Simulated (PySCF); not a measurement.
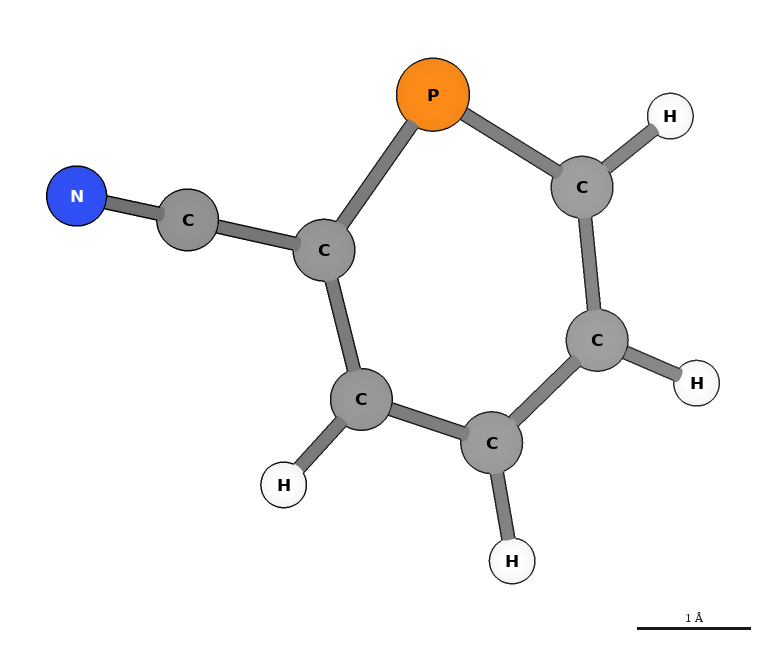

Rendered structure (ball-and-stick style).

The geometry was computed by an optimisation with GFN2-xTB. No frequency run is at hand to confirm it as a minimum.

Which formula does it have?

C6H4NP, 12 atoms: 6 carbon, 4 hydrogen, 1 nitrogen and 1 phosphorus.

Name functional groups in it.

Among them: nitrile.

Give a SMILES string for it.

N#Cc1ccccp1

Which point group does it belong to?

Cs.

More results for the same structure follow; atom numbers are the same in all pictures, views and colours differ.

## Geometry

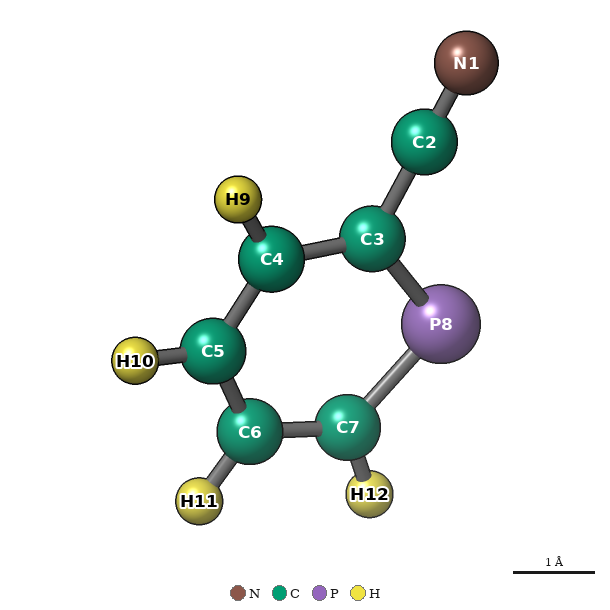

The atoms are numbered. No frequency run is at hand to confirm it as a minimum.

How are the neighbours of atom 6 arranged?

C6 has 3 neighbours (C5 at 1.39, C7 at 1.38, H11 at 1.08 Å); the arrangement is trigonal planar.

Describe the coordination of atom 4.

C4 has 3 neighbours (C3 at 1.39, C5 at 1.38, H9 at 1.08 Å); the arrangement is trigonal planar.

Describe the coordination of atom 2.

C2 has 2 neighbours (N1 at 1.15, C3 at 1.41 Å); the arrangement is linear.

What is the geometry at C7?

C7 has 3 neighbours (C6 at 1.38, P8 at 1.73, H12 at 1.08 Å); the arrangement is trigonal planar.

What is the dihedral angle C4–C3–P8–C7?

0° in size, that is syn (eclipsed).

## Dipole moment

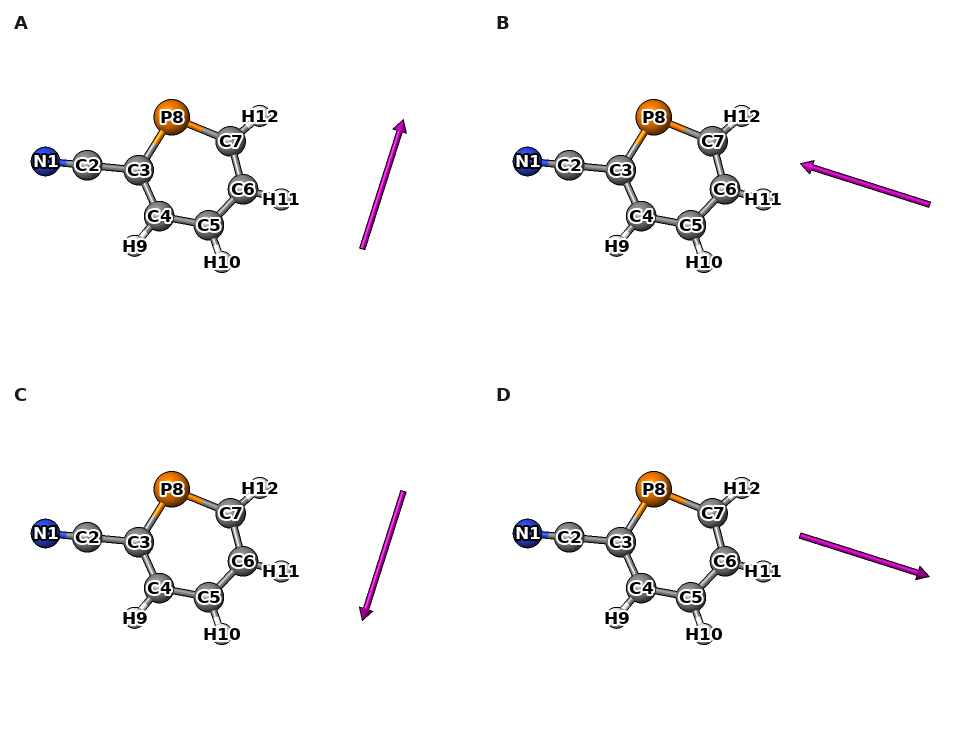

The same molecule four times, each with an arrow. No frequency run is at hand to confirm it as a minimum. Properties computed with B3LYP/pcJ-1, gas phase (PySCF 2.14.0).

Which arrow points along the dipole moment, from the negative to the positive end?

D. The dipole moment is 5.31 D; it points from the side of N1 to the side of H11 (the outermost atoms at the two ends).

## Spin–spin coupling

No frequency run is at hand to confirm it as a minimum. Properties computed with B3LYP/pcJ-1 indirect spin-spin coupling, non-relativistic, gas phase (PySCF 2.14.0). Isotopes: 13C, 1H, 15N, 31P.

Give the spin–spin coupling constants of these pairs, with the number of bonds between them: N1/C2, C3/P8, C7/P8, N1/C3, C2/P8, C4/P8, C6/P8, P8/H12, N1/C4, N1/P8, C5/P8, P8/H9, P8/H11.

| pair | bonds apart | J (Hz) |
| --- | --- | --- |
| N1, C2 | 1 | −22.1 |
| C3, P8 | 1 | −69.6 |
| C7, P8 | 1 | −73.9 |
| N1, C3 | 2 | 3.9 |
| C2, P8 | 2 | 33.2 |
| C4, P8 | 2 | −12.6 |
| C6, P8 | 2 | −12.7 |
| P8, H12 | 2 | 48.7 |
| N1, C4 | 3 | −0.9 |
| N1, P8 | 3 | −1.2 |
| C5, P8 | 3 | 18.9 |
| P8, H9 | 3 | 1.3 |
| P8, H11 | 3 | 7.7 |

## Quadrupole coupling

No frequency run is at hand to confirm it as a minimum. Electric field gradients from the ground-state density, B3LYP/pcJ-1 (PySCF 2.14.0), non-relativistic apart from any core potentials.

Give the largest field-gradient component, the quadrupole coupling constant and the asymmetry for 14N at N1 (Q = 20.44 mb), 2H at H9 (Q = 2.86 mb), 2H at H10 (Q = 2.86 mb), 2H at H11 (Q = 2.86 mb), 2H at H12 (Q = 2.86 mb).

| atom | V_zz (a.u.) | e²qQ/h (MHz) | η |
| --- | --- | --- | --- |
| N1 | −0.964 | −4.63 | 0.07 |
| H9 | 0.304 | 0.204 | 0.08 |
| H10 | 0.313 | 0.210 | 0.08 |
| H11 | 0.309 | 0.207 | 0.07 |
| H12 | 0.310 | 0.208 | 0.08 |

The geometry is semi-empirical. Around P such bond lengths and angles can be off by a tenth of an ångström or more and by several degrees, and values that hang on the shape move with them.

Time and hardware: the B3LYP/pcJ-1 indirect spin-spin coupling run behind this (12 atoms in its input) took 46 s on one thread of Arm Neoverse V2, with a peak memory of 0.98 GiB. The host was shared with other jobs, which can slow a run.
